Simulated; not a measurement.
Ir: geometry relaxation (part 1 of 2)

The run: geometry relaxation of Ir (Pm-3m, 1 atom in the cell). Method and program: DFT, PBE, plane waves, PAW, no spin polarisation.

The structure was built on a prototype by a generator; it need not be a known phase.

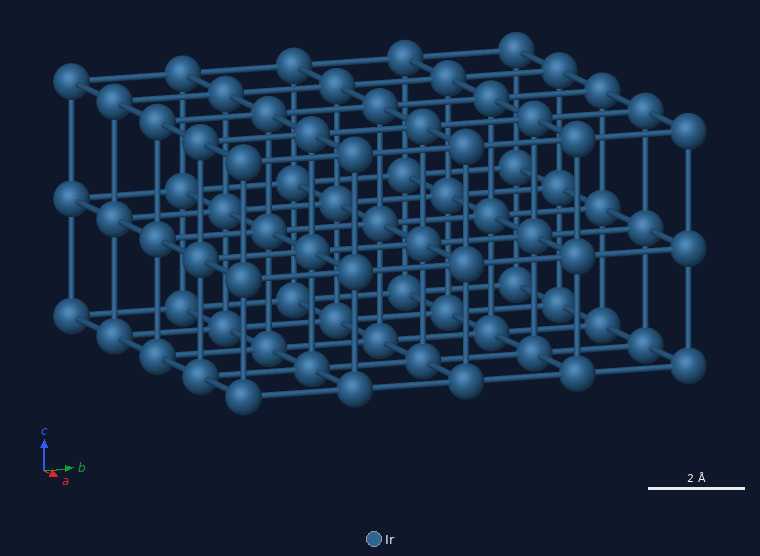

*The starting structure (ball-and-stick view of the cell of the calculation, repeated 4 × 4 × 2, seen slightly off an axis).*

**The input**
```yaml
crystal:
  lattice:
    - [2.5022678089, 0.0, 0.0]
    - [0.0, 2.5022678089, 0.0]
    - [0.0, 0.0, 2.5022678089]
  atoms:
    - { symbol: Ir, position: [0.0, 0.0, 0.0] }
kpoints:
  mp_grid: { grid: [17, 17, 17], shift: [0.5, 0.5, 0.5] }
scf:
  occupations: { method: fermi_dirac, width: 0.08 }
  eigensolver: { kind: davidson }
hamiltonian:
  xc: pbe
  pseudopotentials: { kind: paw }
output:
  forces: true
  stress: true
  write_density: true
  write_potential: true
  elf: true
  volumetric_format: npy
relax:
  f_tol: 0.005
  max_steps: 40
  cell: {}
basis:
  precision: f64
```

Machine: 1 thread of Arm Neoverse V1, 24 GiB of memory available, shared host.

Run as:
```bash
dft run input.yaml --threads 1 --pin off --max-ram 2048MiB --backend cpu --events-out ev --progress --plain --runs-dir out
```

**Output**
```
Engine: dft, aarch64-unknown-linux-gnu
Pseudopotentials: kind: paw
Pseudopotential: Ir, paw, valence charge 17, recommended cutoff 420 eV (normal), Ir.paw
Functional definition: PBE
  parameter kappa = 0.804
  parameter beta = 0.06672455060314922
  exchange = pbe_x(kappa = kappa, mu = beta*pi^2/3)
  correlation = pbe_c(beta = beta)
Crystal: 1 atoms, lattice volume = 15.668 Å³
Basis set: ecut = 420 eV, 305 PW (Γ), exchange–correlation on 36×36×36 points (8 copies of the dense FFT grid, shifted against one another)
Bands: 13, of which v1, the nominal top of the filled ones, is band 9 counted from 1 (8 counted from 0)
Symmetry: 48 space group operations
Space group: Pm-3m (ITA 221), of the structure as read, at distance tolerance 2.5e-5 Å
k-points: 165 of 4913
Non-local potential: Ir, projectors of the file, l = 0: 3, l = 1: 2, l = 2: 2, l = 3: 1
PAW form: soft (Blöchl's): semilocal exchange-correlation on the pseudo side does not see the compensation charge
PAW one-centre angular grid: Ir, 590 points (default); XC on 64 Gauss nodes
Initial density: superposition of atomic densities (neutral atoms: chi_scale 0, normalization atom), corrected by the library's trained network
Initial wavefunctions: pseudopotential atomic-orbital guess
Functional: x = pbe(κ = 0.804, μ = 0.2195149727645171), c = pbe(β = 0.06672455060314922)
SCF iter   1: F=—  HF=-11934.225489 eV  |F-HF|=—  |Δ(HF+E_count)|=         —  Δρ=2.72e-3  dr2=4.20e-4  ethr=1.77e-3  ⟨swp⟩=6.9  Hψ=9102  notcnv=0
preconditioner: auto → none  [metal: Δε(μ)=0.030 eV  Ē_g=13.551 eV  σ=0.080 eV  W_gap=0.09  n_scr=6 (ndim 8)  ℏωp=28.1 eV  f_vac=0.000  D(μ)=1.43/eV (n_scr^D=18)  sad-step TF]
SCF iter   2: F=—  HF=-11934.225882 eV  |F-HF|=—  |Δ(HF+E_count)|=   3.93e-4  Δρ=1.57e-3  dr2=1.43e-4  ethr=2.47e-6  ⟨swp⟩=3.1  Hψ=4795  notcnv=0  defer=3
SCF iter   3: F=—  HF=-11934.226182 eV  |F-HF|=—  |Δ(HF+E_count)|=   3.00e-4  Δρ=3.30e-4  dr2=1.63e-5  ethr=8.43e-7  ⟨swp⟩=3.0  Hψ=3988  notcnv=0  defer=1
iter 4 solved again at ethr=1.83e-9 eV; its pass at ethr=9.59e-8 eV (dr2=3.12e-7 eV) is discarded
SCF iter   4: F=—  HF=-11934.226166 eV  |F-HF|=—  |Δ(HF+E_count)|=   1.55e-5  Δρ=6.59e-5  dr2=3.11e-7  ethr=1.83e-9  ⟨swp⟩=2.1  Hψ=8016  notcnv=0  defer=1
iter 5 did not close the SCF: its close was put off for the readings that it lacked (scf_convergence_deferred on its scf_iter line)
SCF iter   5: F=-11934.226166 eV  HF=-11934.226166 eV  |F-HF|=6.42e-10  |Δ(HF+E_count)|=   1.74e-7  Δρ=6.98e-6  dr2=2.54e-9  ethr=1.83e-9  ⟨swp⟩=3.0  Hψ=4360  notcnv=0
SCF iter   6: F=-11934.226166 eV  HF=-11934.226166 eV  |F-HF|=9.09e-12  |Δ(HF+E_count)|=  5.09e-11  Δρ=6.43e-7  dr2=2.00e-11  ethr=1.49e-11  ⟨swp⟩=3.0  Hψ=4844  notcnv=0
SCF 1 converged in 6 iterations: F = -11934.226166 eV  dr2 = 2.00e-11
  Residual-converged pass: ⟨swp⟩=4.2  Hψ=5985  notcnv=0  max |occ|·‖R‖ = 9.9e-9 eV (tolerance 1.0e-8 eV)  dr2=2.05e-11  dr2_onsite=4.81e-12  max |Δocc| = 3.5e-9
  greatest PAW one-centre occupation: 1.000 electrons in one spin orbital (limit 2), on the Ir atom at site 0 (counted from 0), in its partial waves of l = 0
relax step   1: F+E_penalty+E_count = -11934.22616631 eV  Δ(F+E_penalty+E_count) = +0.000e0 eV  max|allowed force component| = 0.000e0 eV/Å  Δτ_max = 0.0000 Å  P = +24.434 GPa  Ω = 15.668 Å³  (6 SCF iters, dr2 threshold 1.00e-7 eV, accepted)
Crystal: 1 atoms, lattice volume = 18.072 Å³
Basis set: ecut = 420 eV, 365 PW (Γ), exchange–correlation on 36×36×36 points (8 copies of the dense FFT grid, shifted against one another)
Initial density: handed on by an earlier stage of this run
Initial wavefunctions: those handed on with the density
iter 1 solved again at ethr=8.57e-6 eV; its pass at ethr=1.00e-1 eV (dr2=1.46e-3 eV) is discarded
SCF iter   1: F=—  HF=-11934.272462 eV  |F-HF|=—  |Δ(HF+E_count)|=         —  Δρ=3.88e-3  dr2=1.48e-3  ethr=8.57e-6  ⟨swp⟩=5.8  Hψ=13007  notcnv=0
preconditioner: auto → none  [metal: Δε(μ)=0.027 eV  Ē_g=12.095 eV  σ=0.080 eV  W_gap=0.08  n_scr=6 (ndim 8)  ℏωp=26.2 eV  f_vac=0.000  D(μ)=1.80/eV (n_scr^D=26)]
SCF iter   2: F=—  HF=-11934.273092 eV  |F-HF|=—  |Δ(HF+E_count)|=   6.30e-4  Δρ=1.88e-3  dr2=3.73e-4  ethr=8.57e-6  ⟨swp⟩=2.0  Hψ=3614  notcnv=0
SCF iter   3: F=—  HF=-11934.273366 eV  |F-HF|=—  |Δ(HF+E_count)|=   2.74e-4  Δρ=6.52e-4  dr2=8.03e-5  ethr=2.19e-6  ⟨swp⟩=2.5  Hψ=3746  notcnv=0
iter 4 solved again at ethr=2.71e-9 eV; its pass at ethr=4.73e-7 eV (dr2=4.61e-7 eV) is discarded
SCF iter   4: F=—  HF=-11934.273303 eV  |F-HF|=—  |Δ(HF+E_count)|=   6.34e-5  Δρ=1.03e-4  dr2=4.96e-7  ethr=2.71e-9  ⟨swp⟩=3.0  Hψ=8564  notcnv=0
SCF iter   5: F=-11934.273303 eV  HF=-11934.273303 eV  |F-HF|=1.28e-9  |Δ(HF+E_count)|=   2.83e-8  Δρ=9.34e-6  dr2=7.42e-9  ethr=2.71e-9  ⟨swp⟩=2.8  Hψ=3755  notcnv=0
SCF 2 converged in 5 iterations: F = -11934.273303 eV  dr2 = 7.42e-9
  Residual-converged pass: ⟨swp⟩=5.6  Hψ=8073  notcnv=0  max |occ|·‖R‖ = 1.0e-8 eV (tolerance 1.0e-8 eV)  dr2=7.61e-9  dr2_onsite=6.21e-10  max |Δocc| = 2.6e-9
relax step   2: F+E_penalty+E_count = -11934.27330270 eV  Δ(F+E_penalty+E_count) = -4.714e-2 eV  max|allowed force component| = 0.000e0 eV/Å  Δτ_max = 0.0000 Å  P = -12.871 GPa  Ω = 18.072 Å³  energy of the carried Pulay correction = -1.114e-3 eV  (5 SCF iters, dr2 threshold 1.00e-7 eV, accepted)
Crystal: 1 atoms, lattice volume = 17.164 Å³
Basis set: ecut = 420 eV, 341 PW (Γ), exchange–correlation on 36×36×36 points (8 copies of the dense FFT grid, shifted against one another)
iter 1 solved again at ethr=1.65e-6 eV; its pass at ethr=1.00e-1 eV (dr2=2.80e-4 eV) is discarded
SCF iter   1: F=—  HF=-11934.318165 eV  |F-HF|=—  |Δ(HF+E_count)|=         —  Δρ=1.55e-3  dr2=2.14e-4  ethr=1.65e-6  ⟨swp⟩=5.6  Hψ=13169  notcnv=0
preconditioner: auto → none  [metal: Δε(μ)=0.012 eV  Ē_g=12.590 eV  σ=0.080 eV  W_gap=0.04  n_scr=6 (ndim 8)  ℏωp=26.9 eV  f_vac=0.000  D(μ)=1.67/eV (n_scr^D=18)]
SCF iter   2: F=—  HF=-11934.318200 eV  |F-HF|=—  |Δ(HF+E_count)|=   3.48e-5  Δρ=6.82e-4  dr2=4.41e-5  ethr=1.26e-6  ⟨swp⟩=2.2  Hψ=3663  notcnv=0
SCF iter   3: F=—  HF=-11934.318189 eV  |F-HF|=—  |Δ(HF+E_count)|=   1.15e-5  Δρ=2.54e-4  dr2=7.87e-6  ethr=2.59e-7  ⟨swp⟩=2.2  Hψ=3670  notcnv=0
iter 4 solved again at ethr=2.39e-10 eV; its pass at ethr=4.63e-8 eV (dr2=4.06e-8 eV) is discarded
SCF iter   4: F=-11934.318188 eV  HF=-11934.318188 eV  |F-HF|=3.64e-9  |Δ(HF+E_count)|=   8.83e-7  Δρ=3.21e-5  dr2=4.33e-8  ethr=2.39e-10  ⟨swp⟩=3.0  Hψ=8527  notcnv=0
SCF 3 converged in 4 iterations: F = -11934.318188 eV  dr2 = 4.33e-8
  Residual-converged pass: ⟨swp⟩=5.0  Hψ=7287  notcnv=0  max |occ|·‖R‖ = 9.9e-9 eV (tolerance 1.0e-8 eV)  dr2=4.34e-8  dr2_onsite=4.35e-9  max |Δocc| = 7.2e-10
relax step   3: F+E_penalty+E_count = -11934.31818768 eV  Δ(F+E_penalty+E_count) = -4.488e-2 eV  max|allowed force component| = 0.000e0 eV/Å  Δτ_max = 0.0000 Å  P = -2.260 GPa  Ω = 17.164 Å³  energy of the carried Pulay correction = -7.119e-4 eV  (4 SCF iters, dr2 threshold 1.00e-7 eV, accepted)
Crystal: 1 atoms, lattice volume = 16.982 Å³
iter 1 solved again at ethr=6.40e-8 eV; its pass at ethr=1.00e-1 eV (dr2=1.09e-5 eV) is discarded
SCF iter   1: F=—  HF=-11934.319431 eV  |F-HF|=—  |Δ(HF+E_count)|=         —  Δρ=3.03e-4  dr2=7.96e-6  ethr=6.40e-8  ⟨swp⟩=5.7  Hψ=13230  notcnv=0
preconditioner: auto → none  [metal: Δε(μ)=0.010 eV  Ē_g=12.700 eV  σ=0.080 eV  W_gap=0.03  n_scr=6 (ndim 8)  ℏωp=27.0 eV  f_vac=0.000  D(μ)=1.64/eV (n_scr^D=18)]
SCF iter   2: F=—  HF=-11934.319402 eV  |F-HF|=—  |Δ(HF+E_count)|=   2.96e-5  Δρ=1.44e-4  dr2=1.92e-6  ethr=4.68e-8  ⟨swp⟩=2.0  Hψ=3607  notcnv=0
SCF iter   3: F=—  HF=-11934.319403 eV  |F-HF|=—  |Δ(HF+E_count)|=   1.37e-6  Δρ=5.29e-5  dr2=4.52e-7  ethr=1.13e-8  ⟨swp⟩=2.4  Hψ=3741  notcnv=0
iter 4 solved again at ethr=1.07e-11 eV; its pass at ethr=2.66e-9 eV (dr2=1.81e-9 eV) is discarded
SCF iter   4: F=-11934.319403 eV  HF=-11934.319403 eV  |F-HF|=1.09e-11  |Δ(HF+E_count)|=   1.40e-7  Δρ=6.76e-6  dr2=1.97e-9  ethr=1.07e-11  ⟨swp⟩=3.0  Hψ=8637  notcnv=0
SCF 4 converged in 4 iterations: F = -11934.319403 eV  dr2 = 1.97e-9
  Residual-converged pass: ⟨swp⟩=4.9  Hψ=6173  notcnv=0  max |occ|·‖R‖ = 1.0e-8 eV (tolerance 1.0e-8 eV)  dr2=1.97e-9  dr2_onsite=1.86e-10  max |Δocc| = 2.0e-11
relax step   4: F+E_penalty+E_count = -11934.31940292 eV  Δ(F+E_penalty+E_count) = -1.215e-3 eV  max|allowed force component| = 0.000e0 eV/Å  Δτ_max = 0.0000 Å  P = +0.293 GPa  Ω = 16.982 Å³  energy of the carried Pulay correction = -6.289e-4 eV  (4 SCF iters, dr2 threshold 1.00e-7 eV, accepted)
Crystal: 1 atoms, lattice volume = 17.002 Å³
iter 1 solved again at ethr=9.92e-7 eV; its pass at ethr=1.00e-1 eV (dr2=1.69e-4 eV) is discarded
SCF iter   1: F=—  HF=-11934.319444 eV  |F-HF|=—  |Δ(HF+E_count)|=         —  Δρ=3.44e-5  dr2=1.05e-7  ethr=9.92e-7  ⟨swp⟩=3.6  Hψ=8700  notcnv=0
preconditioner: auto → none  [metal: Δε(μ)=0.010 eV  Ē_g=12.688 eV  σ=0.080 eV  W_gap=0.03  n_scr=6 (ndim 8)  ℏωp=27.0 eV  f_vac=0.000  D(μ)=1.64/eV (n_scr^D=18)]
SCF iter   2: F=-11934.319412 eV  HF=-11934.319412 eV  |F-HF|=1.11e-8  |Δ(HF+E_count)|=   3.26e-5  Δρ=1.60e-5  dr2=2.33e-8  ethr=6.15e-10  ⟨swp⟩=3.0  Hψ=4585  notcnv=0
SCF 5 converged in 2 iterations: F = -11934.319412 eV  dr2 = 2.33e-8
  Residual-converged pass: ⟨swp⟩=5.2  Hψ=7448  notcnv=0  max |occ|·‖R‖ = 9.8e-9 eV (tolerance 1.0e-8 eV)  dr2=2.33e-8  dr2_onsite=6.77e-9  max |Δocc| = 3.7e-11
relax step   5: F+E_penalty+E_count = -11934.31941193 eV  Δ(F+E_penalty+E_count) = -9.005e-6 eV  max|allowed force component| = 0.000e0 eV/Å  Δτ_max = 0.0000 Å  P = -0.006 GPa  Ω = 17.002 Å³  energy of the carried Pulay correction = -6.383e-4 eV  (2 SCF iters, dr2 threshold 1.00e-7 eV, accepted)
Initial wavefunctions: pseudopotential atomic-orbital guess (no wavefunctions were taken with the density)
iter 1 solved again at ethr=3.30e-8 eV; its pass at ethr=1.00e-1 eV (dr2=5.61e-6 eV) is discarded
SCF iter   1: F=—  HF=-11934.319758 eV  |F-HF|=—  |Δ(HF+E_count)|=         —  Δρ=4.71e-4  dr2=1.79e-6  ethr=3.30e-8  ⟨swp⟩=9.1  Hψ=18310  notcnv=0
SCF iter   2: F=—  HF=-11934.319817 eV  |F-HF|=—  |Δ(HF+E_count)|=   5.88e-5  Δρ=2.33e-4  dr2=3.88e-7  ethr=1.05e-8  ⟨swp⟩=2.0  Hψ=3607  notcnv=0
iter 3 solved again at ethr=1.49e-10 eV; its pass at ethr=2.28e-9 eV (dr2=2.54e-8 eV) is discarded
SCF iter   3: F=—  HF=-11934.319847 eV  |F-HF|=—  |Δ(HF+E_count)|=   2.96e-5  Δρ=1.88e-5  dr2=2.51e-8  ethr=1.49e-10  ⟨swp⟩=2.0  Hψ=7264  notcnv=0
SCF iter   4: F=—  HF=-11934.319847 eV  |F-HF|=—  |Δ(HF+E_count)|=   1.23e-7  Δρ=5.76e-6  dr2=6.51e-10  ethr=1.47e-10  ⟨swp⟩=3.0  Hψ=4311  notcnv=0
SCF iter   5: F=-11934.319847 eV  HF=-11934.319847 eV  |F-HF|=1.98e-10  |Δ(HF+E_count)|=   1.52e-8  Δρ=6.72e-7  dr2=8.25e-12  ethr=3.83e-12  ⟨swp⟩=2.7  Hψ=3832  notcnv=0
SCF 6 converged in 5 iterations: F = -11934.319847 eV  dr2 = 8.25e-12
  Residual-converged pass: ⟨swp⟩=4.1  Hψ=6305  notcnv=0  max |occ|·‖R‖ = 9.7e-9 eV (tolerance 1.0e-8 eV)  dr2=7.63e-12  dr2_onsite=1.79e-12  max |Δocc| = 4.6e-12
relax step   6: F+E_penalty+E_count = -11934.31984664 eV  Δ(F+E_penalty+E_count) = -4.347e-4 eV  max|allowed force component| = 0.000e0 eV/Å  Δτ_max = 0.0000 Å  P = -0.046 GPa  Ω = 17.002 Å³  stress off target by 4.57e-2 GPa  SCF on the basis re-selected at this cell (its energy is not comparable with the rows above)  (5 SCF iters)
```

The run behind this took 12 s (wall time) on one thread of Arm Neoverse V1. The machine was shared, and the program was a development build.
